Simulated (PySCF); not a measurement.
# C$_{3}$H$_{9}$Al: geometry relaxation

The run: geometry relaxation of C$_{3}$H$_{9}$Al. Method and program: PBE0-D3(BJ)/def2-SVPD geometry optimisation, gas phase (PySCF 2.14.0).

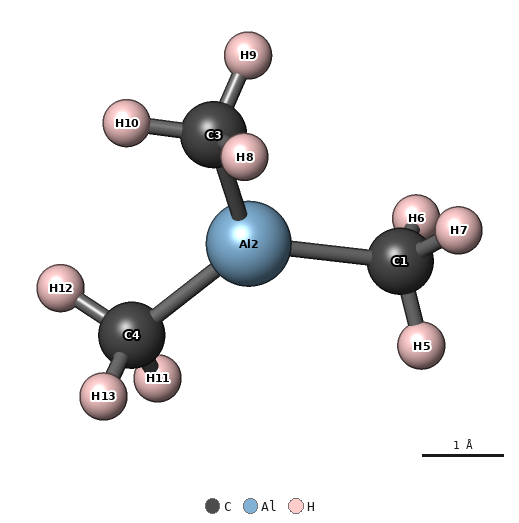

The structure as given in the input (ball-and-stick view, seen at a tilt; atoms are numbered from 1 in the order of the input). Sticks mark near contacts. Bond lengths as drawn: Al–C 1.99 to 2.00 Å and C–H 1.10 Å.

Input file
```
{"job": {"xc": "PBE0", "basis": "def2-SVPD", "d3": "d3bj", "grid": 2, "kind": "geom"}, "charge": 0, "multiplicity": 1}
C      0.071192    -0.067214     1.996040
Al    -0.002688    -0.000386     0.003544
C      1.559276    -0.616348    -1.073515
C     -1.632864     0.683598    -0.920969
H     -0.414257     0.796868     2.462264
H     -0.426752    -0.951809     2.407471
H      1.100872    -0.092930     2.368877
H      2.415271     0.062901    -1.002565
H      1.927470    -1.596699    -0.752370
H      1.318376    -0.701930    -2.138636
H     -2.487814     0.777732    -0.242797
H     -1.949680     0.032961    -1.743142
H     -1.478401     1.673256    -1.364202
```

The first line tells a small driver script what to run in PySCF; the rest is the geometry in Å.

Machine: 1 CPU thread, shared host.

Run as:
```bash
OMP_NUM_THREADS=1 python <driver script> task.json out
```

Log
```
step   0  E = -361.76214207  max force = 0.010982
step   1  E = -361.76031081  max force = 0.008961
step   2  E = -361.76205979  max force = 0.005785
step   3  E = -361.76354458  max force = 0.000455
step   4  E = -361.76355067  max force = 0.000214
optimisation converged
```

Trajectory as extended XYZ (Å, eV, eV/Å), 5 frames, from step=0 to step=4
```
13
Properties=species:S:1:pos:R:3:forces:R:3 step=0 energy=-9844.04930
C     0.0712   -0.0672    1.9960    0.0914   0.1114  -0.5647
Al   -0.0027   -0.0004    0.0035    0.0099   0.0058  -0.0097
C     1.5593   -0.6163   -1.0735   -0.5316   0.1297   0.1949
C    -1.6329    0.6836   -0.9210    0.3721  -0.2578   0.3717
H    -0.4143    0.7969    2.4623   -0.1546   0.1988   0.0442
H    -0.4268   -0.9518    2.4075   -0.1546  -0.2433   0.0199
H     1.1009   -0.0929    2.3689    0.2275  -0.0321   0.0336
H     2.4153    0.0629   -1.0026    0.1803   0.2131   0.0928
H     1.9275   -1.5967   -0.7524    0.0591  -0.2178   0.1477
H     1.3184   -0.7019   -2.1386   -0.0846   0.0076  -0.2044
H    -2.4878    0.7777   -0.2428   -0.1429   0.0204   0.1729
H    -1.9497    0.0330   -1.7431    0.0014  -0.1760  -0.1986
H    -1.4784    1.6733   -1.3642    0.1265   0.2403  -0.1003
13
Properties=species:S:1:pos:R:3:forces:R:3 step=1 energy=-9843.99946
C     1.1333   -0.4346    1.5376   -0.3558   0.0997   0.2255
Al   -0.0072   -0.0010    0.0002   -0.0009  -0.0012  -0.0025
C     0.6801   -0.2601   -1.8206    0.3472  -0.0972   0.2415
C    -1.8217    0.6932    0.2837    0.0295  -0.0013  -0.4608
H     0.8676    0.3122    2.3096    0.1333  -0.0748   0.0561
H     0.8053   -1.4030    1.9593    0.0242   0.0067  -0.0099
H     2.2268   -0.4716    1.4632    0.0410   0.0307  -0.1963
H     1.5186    0.4475   -1.9616   -0.0211  -0.0183  -0.0524
H     1.1603   -1.2572   -1.8112   -0.0096   0.0324  -0.1258
H     0.0449   -0.1988   -2.7116   -0.1895   0.0473   0.0638
H    -2.3314    0.6487    1.2530    0.1371  -0.0816   0.1349
H    -2.4541    0.1740   -0.4609   -0.0971   0.0650   0.0887
H    -1.8234    1.7508   -0.0417   -0.0383  -0.0074   0.0372
13
Properties=species:S:1:pos:R:3:forces:R:3 step=2 energy=-9844.04706
C     1.1151   -0.4294    1.5492   -0.2025   0.0780   0.1995
Al   -0.0069   -0.0015    0.0005    0.0031  -0.0015   0.0089
C     0.6975   -0.2642   -1.8083    0.2582  -0.0894   0.0918
C    -1.8203    0.6922    0.2599   -0.0581   0.0119  -0.2975
H     0.8859    0.3111    2.3369    0.0820  -0.0515   0.0317
H     0.8000   -1.4021    1.9695    0.0282   0.0009  -0.0086
H     2.2063   -0.4674    1.4304    0.0136   0.0033  -0.1349
H     1.5303    0.4452   -1.9678   -0.0207  -0.0121  -0.0403
H     1.1699   -1.2636   -1.8341   -0.0073   0.0262  -0.0830
H     0.0281   -0.1868   -2.6749   -0.1164   0.0404   0.0569
H    -2.2921    0.6339    1.2494    0.1027  -0.0435   0.0808
H    -2.4812    0.1788   -0.4622   -0.0545   0.0447   0.0607
H    -1.8335    1.7538   -0.0494   -0.0283  -0.0073   0.0340
13
Properties=species:S:1:pos:R:3:forces:R:3 step=3 energy=-9844.08746
C     1.0837   -0.4180    1.5792   -0.0184   0.0206   0.0167
Al   -0.0077   -0.0022    0.0018    0.0012   0.0005  -0.0032
C     0.7390   -0.2763   -1.7923    0.0234  -0.0216   0.0050
C    -1.8307    0.6925    0.2145   -0.0095   0.0002  -0.0170
H     0.9308    0.3069    2.3956    0.0043   0.0069  -0.0094
H     0.7972   -1.4002    1.9949    0.0069  -0.0154  -0.0088
H     2.1628   -0.4649    1.3658   -0.0002  -0.0110  -0.0014
H     1.5570    0.4384   -1.9890   -0.0088   0.0181  -0.0001
H     1.1951   -1.2763   -1.8897   -0.0148  -0.0039   0.0005
H     0.0042   -0.1634   -2.6038    0.0011   0.0068  -0.0019
H    -2.2188    0.6119    1.2415    0.0011   0.0057  -0.0004
H    -2.5462    0.1905   -0.4578    0.0063  -0.0160   0.0065
H    -1.8673    1.7611   -0.0616    0.0072   0.0089   0.0134
13
Properties=species:S:1:pos:R:3:forces:R:3 step=4 energy=-9844.08763
C     1.0822   -0.4172    1.5799   -0.0051   0.0043   0.0087
Al   -0.0075   -0.0023    0.0016    0.0000   0.0005  -0.0028
C     0.7401   -0.2767   -1.7919    0.0110  -0.0091  -0.0007
C    -1.8303    0.6922    0.2135   -0.0061   0.0050  -0.0048
H     0.9316    0.3089    2.3955    0.0018   0.0015  -0.0044
H     0.7962   -1.4001    1.9948    0.0019  -0.0024  -0.0038
H     2.1609   -0.4665    1.3647    0.0013  -0.0050   0.0006
H     1.5568    0.4396   -1.9885   -0.0043   0.0051   0.0020
H     1.1941   -1.2774   -1.8911   -0.0055   0.0005  -0.0004
H     0.0044   -0.1616   -2.6023    0.0003   0.0034  -0.0017
H    -2.2165    0.6122    1.2412   -0.0006   0.0021   0.0009
H    -2.5459    0.1877   -0.4569    0.0037  -0.0057   0.0025
H    -1.8671    1.7613   -0.0616    0.0017  -0.0001   0.0040
```

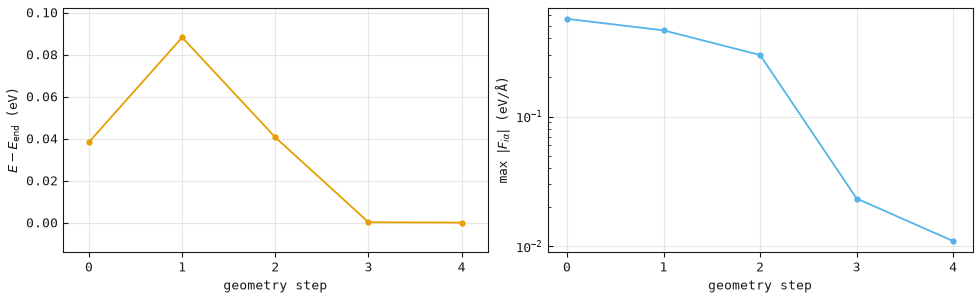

Progress of the relaxation, step by step (steps are counted from 0).

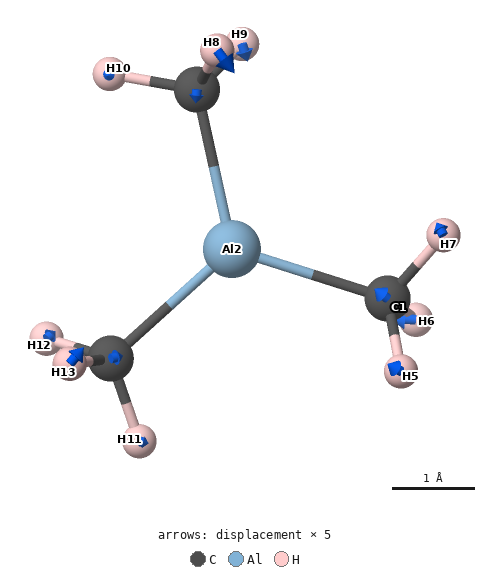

The starting structure with the displacements as blue arrows, magnified 5 times (ball-and-stick view, seen on its broad side). The two geometries are laid on each other by the best rigid fit. After 4 geometry steps the energy has fallen by 0.038 eV. Largest force component: 0.56 eV/Å at the start, 0.011 eV/Å at the end. H8 moves most after the best rigid fit: 0.070 Å. Largest moves by element: H 0.070 Å, C 0.044 Å, Al 0.007 Å. Among the contacts that change: Al2–C3 1.995 → 1.962 Å, C1–H5 1.095 → 1.102 Å. Among the angles that change: Al2–C1–H6 112.7° → 110.3°, Al2–C4–H13 112.5° → 110.3°. (Atoms are counted from 1 in the order of the input.)

Results in brief

| quantity | value |
| --- | --- |
| outcome | converged |
| total energy | −361.763551 hartree |
| dipole moment | 0.00 D |
| point group | C1 |
| wall time | 74 s |
| peak memory | 0.61 GiB |

Hardware used: one thread of Arm Neoverse N1. The machine was shared with other jobs.
